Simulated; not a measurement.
## Electronic structure of BiAs$_{3}$P$_{4}$ in real space

The calculation's input:

```
crystal:
  lattice:
    - [3.8078230077, -5.3347487735, 0.0]
    - [3.8078230077, 5.3347487735, 0.0]
    - [0.0, 0.0, 3.7068289002]
  atoms:
    - { symbol: Bi, position: [0.5, 0.5, 0.0] }
    - { symbol: As, position: [0.0, 0.5, 0.5] }
    - { symbol: As, position: [0.5, 0.0, 0.5] }
    - { symbol: As, position: [0.0, 0.0, 0.0] }
    - { symbol: P, position: [0.2401798573, 0.7598201427, 0.0] }
    - { symbol: P, position: [0.7713972599, 0.7713972599, 0.5] }
    - { symbol: P, position: [0.2286027401, 0.2286027401, 0.5] }
    - { symbol: P, position: [0.7598201427, 0.2401798573, 0.0] }
kpoints:
  mp_grid: { grid: [4, 4, 6] }
hamiltonian:
  xc: r2scan
  dispersion: rvv10
scf:
  occupations: { method: fermi_dirac, width: 0.03 }
relax:
  f_tol: 0.01
  cell: {}
  max_steps: 120
output:
  write_density: true
  write_potential: true
  elf: true
  volumetric_format: npy
```

Launched as:

```sh
dft run input.yaml --threads 4 --pin off --max-ram 4608MiB --backend cpu --events-out ev --progress --plain --runs-dir out
```

Below, planes, directions and counts refer to the conventional cell (a = 7.55 Å, b = 10.70 Å, c = 3.77 Å, α = 90.00°, β = 90.00°, γ = 90.00°).

The fields are those of the run's last geometry, not of the input's.

Space group Cmmm; a cell that goes back to a database of computed crystals (as listed there, or changed since), not necessarily the ambient phase; started from the CaCd3O4-65 prototype, which need not be the ambient phase.

Computed with an electronic-structure code, DFT, r2SCAN+rVV10, plane waves, PAW.

The density is the valence pseudo-density of a PAW calculation; it isn't the true density close to the nuclei.

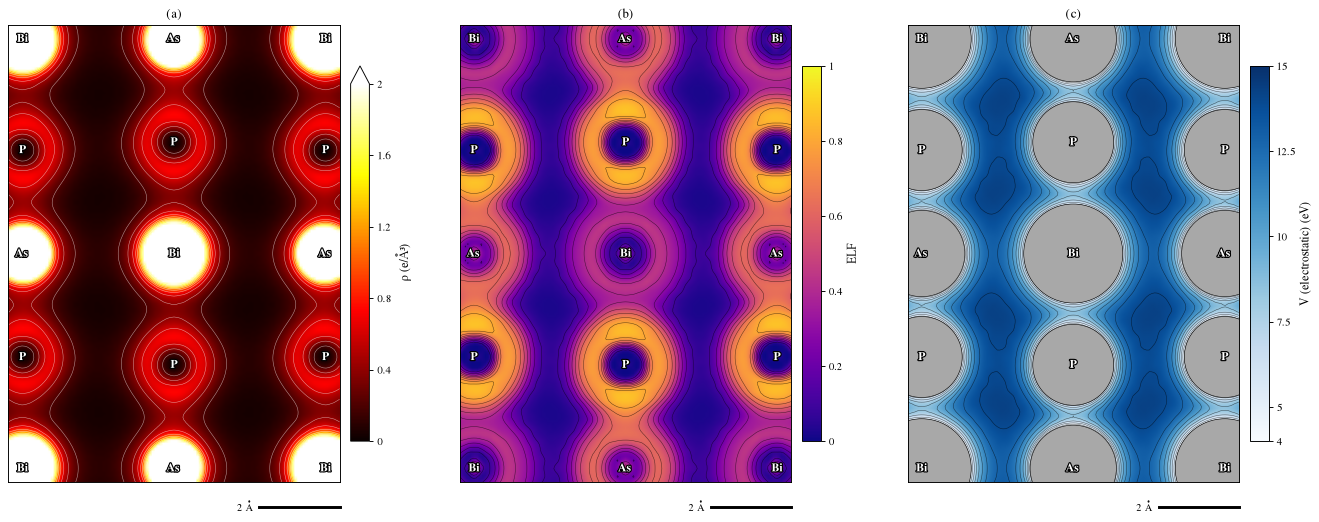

Figure 1. (a) valence charge density (pseudo); (b) electron localisation function; (c) electrostatic potential energy of an electron on the (001) plane of the conventional cell. Grey discs cover the atomic cores in the potential map.

Interpret the plot.

Answer. The plane passes through Bi, As and P nuclei.
As–P (2.58 Å): ρ is about 0.43 e/Å³ halfway; the ELF peaks at about 0.85 in the valence shell of P, 0.8 Å from its nucleus, and is about 0.70 at the midpoint.
Bi–P (2.77 Å): ρ at the midpoint is about 0.37 e/Å³; the ELF peaks at about 0.85 in the valence shell of P, 0.8 Å from its nucleus, and drops to about 0.40 between the two atoms.
Between the atoms the lowest density in this plane is 0.04 e/Å³.
Outside the cores the potential energy rises away from the atoms and is highest about 2.1 Å from the nearest atoms; its zero is arbitrary.

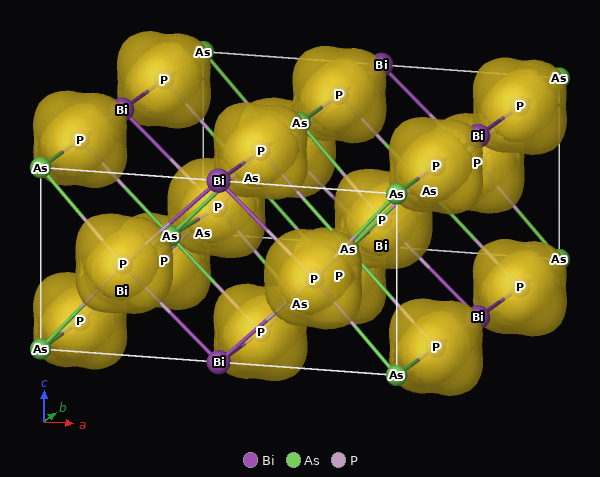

Figure 2. Isosurface of the electron localisation function at 0.75 (yellow), seen slightly off an axis. Core shells and regions of very low density are left out. Sticks mark near contacts.

Describe the localisation domains.

Answer. The ELF exceeds this value in eight regions wrapped around P (the valence shell of each), counted in one cell of 16 atoms. Any copies at cell faces, edges or corners count once. Profiles from the grid: As–P (2.57 Å): the ELF peaks at about 0.85 between the atoms.

Time and hardware: the r2SCAN+rVV10 relaxation behind this (8 atoms in its input) needed 62 s of wall time on 4 threads of Arm Neoverse V1, with a peak memory of 1.1 GiB. The host was shared, and the program was a development build.
